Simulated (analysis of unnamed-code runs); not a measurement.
# Configuration-coordinate diagram: V_O in MgO

An O vacancy (V_O) in MgO (Fm3̄m), in a supercell of 64 atoms, LDA. The upper curve is the defect before it captures an electron that waits at the conduction-band edge, the lower one after the capture. Points are runs on the straight line between the two relaxed structures, lines harmonic fits.

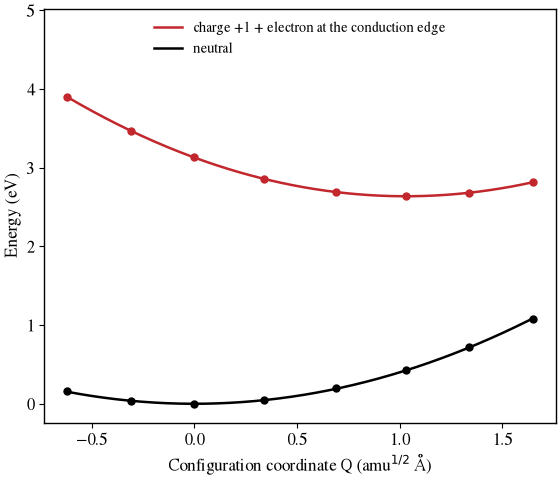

The two minima lie 1.03 amu¹ᐟ² Å apart, and the upper one is 2.64 eV higher. That 2.64 eV is the energy set free when the electron is captured; LDA makes gaps too small as a rule, so the true one is probably larger. The curves stay far apart near the minima, so no thermal barrier can be read off; the rate hangs on how far the vibrational states of the two overlap. The curvatures amount to vibrations of 58 meV below and 62 meV above; with the relaxation energies of 0.43 and 0.49 eV this gives Huang–Rhys factors of 7.5 and 7.9. The diagram follows a single effective mode.

Unless a measurement is named, the values are calculated.

Wall times in the study that this comes from, which may hold more runs than are used here, all on 4 threads of Intel Xeon Platinum 8488C (Sapphire Rapids), shared host:

| run | level | formula | atoms | charge | k-mesh | cutoff | runs | wall time |
| --- | --- | --- | --- | --- | --- | --- | --- | --- |
| cell relaxation | LDA | MgO | 2 | 0 | 11×11×11 | 420 eV | 1 | 1.3 s |
| relaxation of atoms | LDA, spin-polarised | Mg32O31 | 63 | +1 | 1×1×1 | 420 eV | 1 | 17 s |
| relaxation of atoms | LDA | Mg32O31 | 63 | 0 | 1×1×1 | 420 eV | 1 | 9.2 s |
| write-host-input (post-processing) | LDA | MgO | 2 | 0 | – | – | 2 | 0.32 to 0.33 s each |
| SCF | LDA | MgO | 8 | 0 | 2×2×2 | 420 eV | 1 | 0.3 s |
| SCF and fields at the nuclei | LDA, spin-polarised | Mg32O31 | 63 | +1 | 1×1×1 | 420 eV | 1 | 8.8 s |
| SCF | LDA | Mg32O31 | 63 | 0 | 1×1×1 | 420 eV | 2 | 2.9 to 3.4 s each |
| SCF and bands | LDA | MgO | 8 | 0 | 2×2×2 | 420 eV | 1 | 1.2 s |
| place-levels (post-processing) | LDA | Mg32O31 | 63 | 0 | – | – | 1 | 0.2 s |
| SCF, from a saved state | LDA, spin-polarised | Mg32O31 | 63 | +1 | 1×1×1 | 420 eV | 8 | 4.4 to 7 s each |
| SCF, from a saved state | LDA | Mg32O31 | 63 | 0 | 1×1×1 | 420 eV | 8 | 2.3 to 3.1 s each |

Each time is that of one step. Some steps read the files of earlier runs, which need not all be listed here.
